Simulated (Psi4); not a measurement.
Single-point calculation, with input and output: C4H12Sn (part 1 of 2)

System: C4H12Sn.
Method: HF/def2-SVP, UHF, core potentials def2 (Psi4 1.11).

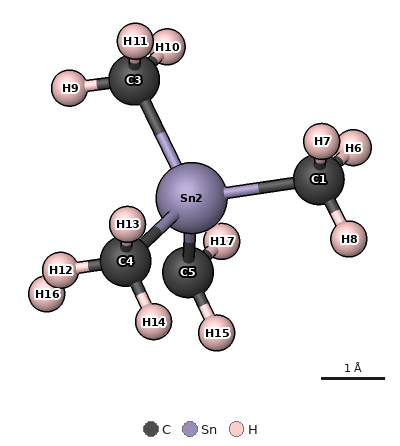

**Figure 1.** The structure as given in the input (ball-and-stick view, seen at a tilt; atoms are numbered from 1 in the order of the input). Sticks mark near contacts.

The input (c4h12sn.inp):
```
memory 1600 MB

molecule {
  0 1
  C     -0.717406     1.345550    -3.102247
  Sn    -0.266826     0.498430    -1.180877
  C      1.817334     0.779770    -0.745617
  C     -0.716726    -1.601460    -1.200907
  C     -1.450456     1.469990     0.324923
  H     -0.498016     2.414360    -3.107257
  H     -0.120096     0.864900    -3.878597
  H     -1.773056     1.206710    -3.340607
  H      2.061884     0.356710     0.229943
  H      2.062804     1.842840    -0.734407
  H      2.433174     0.289230    -1.501017
  H     -0.480806    -2.049850    -0.234577
  H     -0.132396    -2.108040    -1.970617
  H     -1.776066    -1.760720    -1.408167
  H     -2.513336     1.330790     0.121413
  H     -0.961290     0.556140     2.489990
  H     -1.237796     2.540010     0.343643
  symmetry c1
}

set {
  reference uhf
  guess_mix true
}

set reference uhf
set stability_analysis follow
set max_attempts 5
energy('scf/def2-SVP')
set stability_analysis none
set guess read
set guess_mix false

result, w = energy('hf/def2-SVP', return_wfn=True)
```

Run on 1 thread of Intel Xeon (Granite Rapids), 32 GiB of memory available, shared host.

Run as:
```bash
psi4 c4h12sn.inp c4h12sn.out -n 1
```

Output:
```
Psi4 1.11 release

   => Loading Basis Set <=

    Name: DEF2-SVP
    Role: ORBITAL
    Keyword: BASIS

    !!!  WARNING: ECP capability is in beta. Please check occupations closely.  !!!

         ---------------------------------------------------------
                                   SCF
                              UHF Reference
                        1 Threads,   1525 MiB Core
         ---------------------------------------------------------

  ==> Geometry <==

    Molecular point group: c1
    Full point group: C1

    Geometry (in Angstrom), charge = 0, multiplicity = 1:

       Center              X                  Y                   Z               Mass
    ------------   -----------------  -----------------  -----------------  -----------------
         C           -0.452077835916     0.849900157384    -1.927955823882    12.000000000000
         SN          -0.001497835916     0.002780157384    -0.006585823882   119.902201630000
         C            2.082662164084     0.284120157384     0.428674176118    12.000000000000
         C           -0.451397835916    -2.097109842616    -0.026615823882    12.000000000000
         C           -1.185127835916     0.974340157384     1.499214176118    12.000000000000
         H           -0.232687835916     1.918710157384    -1.932965823882     1.007825032230
         H            0.145232164084     0.369250157384    -2.704305823882     1.007825032230
         H           -1.507727835916     0.711060157384    -2.166315823882     1.007825032230
         H            2.327212164084    -0.138939842616     1.404234176118     1.007825032230
         H            2.328132164084     1.347190157384     0.439884176118     1.007825032230
         H            2.698502164084    -0.206419842616    -0.326725823882     1.007825032230
         H           -0.215477835916    -2.545499842616     0.939714176118     1.007825032230
         H            0.132932164084    -2.603689842616    -0.796325823882     1.007825032230
         H           -1.510737835916    -2.256369842616    -0.233875823882     1.007825032230
         H           -2.248007835916     0.835140157384     1.295704176118     1.007825032230
         H           -0.695961835916     0.060490157384     3.664281176118     1.007825032230
         H           -0.972467835916     2.044360157384     1.517934176118     1.007825032230

  Running in c1 symmetry.

  Rotational constants: A =      0.08159  B =      0.07873  C =      0.07840 [cm^-1]
  Rotational constants: A =   2446.08897  B =   2360.38034  C =   2350.25980 [MHz]
  Nuclear repulsion =  284.856405328010851

  Charge       = 0
  Multiplicity = 1
  Electrons    = 58
  Nalpha       = 29
  Nbeta        = 29

  ==> Algorithm <==

  SCF Algorithm Type is DF.
  DIIS enabled.
  MOM disabled.
  Fractional occupation disabled.
  Guess Type is SAD.
  Energy threshold   = 1.00e-06
  Density threshold  = 1.00e-06
  Integral threshold = 1.00e-12

  ==> Primary Basis <==

  Basis Set: DEF2-SVP
    Blend: DEF2-SVP
    Number of shells: 70
    Number of basis functions: 142
    Number of Cartesian functions: 148
    Spherical Harmonics?: true
    Max angular momentum: 2

  Core potential: DEF2-SVP
    Number of shells: 4
    Number of ECP primitives: 18
    Number of ECP core electrons: 28
    Max angular momentum: 3

   => Loading Basis Set <=

    Name: (DEF2-SVP AUX)
    Role: JKFIT
    Keyword: DF_BASIS_SCF

  ==> Integral Setup <==

  DFHelper Memory: AOs need 0.115 GiB; user supplied 1.118 GiB.
  SCF_SUBTYPE=INCORE selected. In-core MEM_DF algorithm will be used.
  Using in-core AOs.

  ==> MemDFJK: Density-Fitted J/K Matrices <==

    J tasked:                   Yes
    K tasked:                   Yes
    wK tasked:                   No
    Memory [MiB]:              1144
    Algorithm:                 Core
    Schwarz Cutoff:           1E-12
    Mask sparsity (%):       4.3642
    Fitting Condition:        1E-10

   => Auxiliary Basis Set <=

  Basis Set: (DEF2-SVP AUX)
    Blend: DEF2-UNIVERSAL-JKFIT
    Number of shells: 218
    Number of basis functions: 734
    Number of Cartesian functions: 905
    Spherical Harmonics?: true
    Max angular momentum: 5

  Minimum eigenvalue in the overlap matrix is 7.8244485557E-03.
  Reciprocal condition number of the overlap matrix is 1.4300318505E-03.
    Using symmetric orthogonalization.

  ==> Pre-Iterations <==

  SCF Guess: Superposition of Atomic Densities via on-the-fly atomic UHF (no occupation information).

   -------------------------
    Irrep   Nso     Nmo
   -------------------------
     A        142     142
   -------------------------
    Total     142     142
   -------------------------

  ==> Iterations <==

                           Total Energy        Delta E     RMS |[F,P]|

   @DF-UHF iter SAD:  -368.68705059645521   -3.68687e+02   0.00000e+00
  Mixing beta HOMO/LUMO orbitals (29,30)
   @DF-UHF iter   1:  -371.07441450418946   -2.38736e+00   5.11279e-03 DIIS/ADIIS
   @DF-UHF iter   2:  -371.10787394587021   -3.34594e-02   4.20381e-03 DIIS/ADIIS
   @DF-UHF iter   3:  -371.27232132564228   -1.64447e-01   3.41779e-03 DIIS/ADIIS
   @DF-UHF iter   4:  -371.45981479764782   -1.87493e-01   7.60676e-04 DIIS/ADIIS
   @DF-UHF iter   5:  -371.48828818161002   -2.84734e-02   5.42328e-04 DIIS/ADIIS
   @DF-UHF iter   6:  -371.50902195185665   -2.07338e-02   4.61471e-04 DIIS/ADIIS
   @DF-UHF iter   7:  -371.52947751320028   -2.04556e-02   3.19461e-04 DIIS/ADIIS
   @DF-UHF iter   8:  -371.53852497202013   -9.04746e-03   1.15290e-04 DIIS/ADIIS
   @DF-UHF iter   9:  -371.53934333847991   -8.18366e-04   6.71272e-05 DIIS
   @DF-UHF iter  10:  -371.53966614427594   -3.22806e-04   3.65266e-05 DIIS
   @DF-UHF iter  11:  -371.53977486847953   -1.08724e-04   1.39967e-05 DIIS
   @DF-UHF iter  12:  -371.53978850974482   -1.36413e-05   4.48145e-06 DIIS
   @DF-UHF iter  13:  -371.53978963504380   -1.12530e-06   1.83588e-06 DIIS
   @DF-UHF iter  14:  -371.53978976411037   -1.29067e-07   7.85776e-07 DIIS
  Energy and wave function converged.

    Wavefunction stable under totally symmetric rotations.
    Lowest totally symmetric eigenvalue: 0.143729
    Lowest UHF->UHF stability eigenvalues:
       A 0.143729

    Stability analysis over.

  ==> Post-Iterations <==

   @Spin Contamination Metric:   8.937414257E-01
   @S^2 Expected:                0.000000000E+00
   @S^2 Observed:                8.937414257E-01
   @S   Expected:                0.000000000E+00
   @S   Observed:                0.000000000E+00

    Orbital Energies [Eh]
    ---------------------

    Alpha Occupied:

       1A    -11.223076     2A    -11.217319     3A    -11.212033
       4A    -11.211980     5A     -5.836501     6A     -4.026274
       7A     -4.025682     8A     -4.025595     9A     -1.297386
      10A     -1.297325    11A     -1.296380    12A     -1.290296
      13A     -1.289957    14A     -0.930684    15A     -0.904374
      16A     -0.902212    17A     -0.833421    18A     -0.589548
      19A     -0.557948    20A     -0.557472    21A     -0.550956
      22A     -0.546738    23A     -0.544546    24A     -0.538572
      25A     -0.537646    26A     -0.478401    27A     -0.393805
      28A     -0.386992    29A     -0.383251

    Alpha Virtual:

      30A      0.100269    31A      0.149932    32A      0.175452
      33A      0.188260    34A      0.200824    35A      0.237773
      36A      0.238263    37A      0.252152    38A      0.278656
      39A      0.278861    40A      0.280402    41A      0.281412
      42A      0.288385    43A      0.292481    44A      0.295008
      45A      0.301460    46A      0.435005    47A      0.472989
      48A      0.475484    49A      0.482957    50A      0.487944
      51A      0.503051    52A      0.616100    53A      0.650129
      54A      0.651693    55A      0.676719    56A      0.730906
      57A      0.738845    58A      0.765004    59A      0.777514
      60A      0.805568    61A      0.810430    62A      0.824370
      63A      0.826341    64A      0.861465    65A      0.864160
      66A      0.874911    67A      0.879431    68A      0.906619
      69A      0.914169    70A      0.916267    71A      0.926400
      72A      0.941780    73A      0.972375    74A      0.978471
      75A      0.980596    76A      1.001714    77A      1.005907
      78A      1.006281    79A      1.060071    80A      1.163380
      81A      1.168893    82A      1.199905    83A      1.418528
      84A      1.444343    85A      1.448675    86A      1.550463
      87A      1.555776    88A      1.590002    89A      1.605195
      90A      1.627729    91A      1.633093    92A      1.658963
      93A      1.794280    94A      1.809874    95A      1.815024
      96A      1.815124    97A      1.910777    98A      1.934834
      99A      2.002864   100A      2.013787   101A      2.017877
     102A      2.030128   103A      2.037279   104A      2.046661
     105A      2.053369   106A      2.100892   107A      2.101939
     108A      2.217625   109A      2.255636   110A      2.259806
     111A      2.269163   112A      2.274259   113A      2.279906
     114A      2.308746   115A      2.315352   116A      2.471752
     117A      2.519268   118A      2.539156   119A      2.546920
     120A      2.550623   121A      2.725184   122A      2.752310
     123A      2.757773   124A      2.773802   125A      2.779114
     126A      2.779525   127A      2.784320   128A      3.043212
     129A      3.052673   130A      3.055028   131A      3.128691
     132A      3.269918   133A      3.275423   134A      3.284694
     135A      3.286193   136A      3.305929   137A      3.322556
     138A      3.324832   139A     15.935081   140A     15.977895
     141A     15.979015   142A     52.577663

    Beta Occupied:

       1A    -11.247422     2A    -11.218727     3A    -11.211812
       4A    -11.211759     5A     -5.836439     6A     -4.026580
       7A     -4.025774     8A     -4.025486     9A     -1.298080
      10A     -1.297272    11A     -1.296930    12A     -1.290721
      13A     -1.289703    14A     -0.937672    15A     -0.906355
      16A     -0.902693    17A     -0.901664    18A     -0.593403
      19A     -0.566984    20A     -0.558278    21A     -0.552264
      22A     -0.551041    23A     -0.545313    24A     -0.540089
      25A     -0.538430    26A     -0.446619    27A     -0.397327
      28A     -0.385593    29A     -0.374150

    Beta Virtual:

      30A      0.093302    31A      0.150022    32A      0.175281
      33A      0.176963    34A      0.190364    35A      0.234627
      36A      0.236658    37A      0.253663    38A      0.272301
      39A      0.276756    40A      0.276999    41A      0.279949
      42A      0.283464    43A      0.285140    44A      0.290660
      45A      0.292425    46A      0.435232    47A      0.473355
      48A      0.476141    49A      0.482662    50A      0.484048
      51A      0.491336    52A      0.640473    53A      0.648175
      54A      0.650604    55A      0.730923    56A      0.735548
      57A      0.747970    58A      0.759464    59A      0.765415
      60A      0.803521    61A      0.809296    62A      0.818699
      63A      0.819363    64A      0.849683    65A      0.859118
      66A      0.871081    67A      0.882988    68A      0.892864
      69A      0.905803    70A      0.915204    71A      0.924080
      72A      0.935369    73A      0.959615    74A      0.974537
      75A      0.978578    76A      0.990215    77A      1.001998
      78A      1.003265    79A      1.043625    80A      1.164715
      81A      1.168910    82A      1.198126    83A      1.418190
      84A      1.433950    85A      1.443866    86A      1.546850
      87A      1.559791    88A      1.590229    89A      1.594916
      90A      1.628539    91A      1.744496    92A      1.769003
      93A      1.809932    94A      1.815053    95A      1.815144
      96A      1.841446    97A      1.914209    98A      1.939318
      99A      1.999902   100A      2.013667   101A      2.017599
     102A      2.029002   103A      2.037257   104A      2.046658
     105A      2.048554   106A      2.100752   107A      2.101013
     108A      2.175023   109A      2.241357   110A      2.259184
     111A      2.268157   112A      2.270862   113A      2.279478
     114A      2.306498   115A      2.310006   116A      2.432935
     117A      2.498396   118A      2.515743   119A      2.545877
     120A      2.550849   121A      2.707014   122A      2.751893
     123A      2.754774   124A      2.773253   125A      2.778785
     126A      2.779460   127A      2.784272   128A      3.042802
     129A      3.052435   130A      3.055146   131A      3.114744
     132A      3.265529   133A      3.275307   134A      3.279993
     135A      3.284422   136A      3.305581   137A      3.319441
     138A      3.322620   139A     15.935440   140A     15.978025
     141A     15.978966   142A     52.577756

    Final Occupation by Irrep:
              A
    DOCC [    29 ]
    SOCC [     0 ]
    NA   [    29 ]
    NB   [    29 ]

  @DF-UHF Final Energy:  -371.53978976411037

   => Energetics <=

    Nuclear Repulsion Energy =            284.8564053280108510
    One-Electron Energy =               -1154.9313737721818143
    Two-Electron Energy =                 498.5351786800605964
    Total Energy =                       -371.5397897641103668

  UHF NO Occupations:
  HONO-2 :   27  A 1.9987428
  HONO-1 :   28  A 1.9976621
  HONO-0 :   29  A 1.3404373
  LUNO+0 :   30  A 0.6595627
  LUNO+1 :   31  A 0.0023379
  LUNO+2 :   32  A 0.0012572
  LUNO+3 :   33  A 0.0008781

Computation Completed

Properties will be evaluated at   0.000000,   0.000000,   0.000000 [a0]

Properties computed using the SCF density matrix

 Multipole Moments:

 ------------------------------------------------------------------------------------
     Multipole            Electronic (a.u.)      Nuclear  (a.u.)        Total (a.u.)
 ------------------------------------------------------------------------------------
```

Run time: the Psi4 run behind this (17 atoms in its input, one SCF iteration) needed 12 s on one thread of Intel Xeon 6975P-C (Granite Rapids). The machine was shared, so the time is rough.
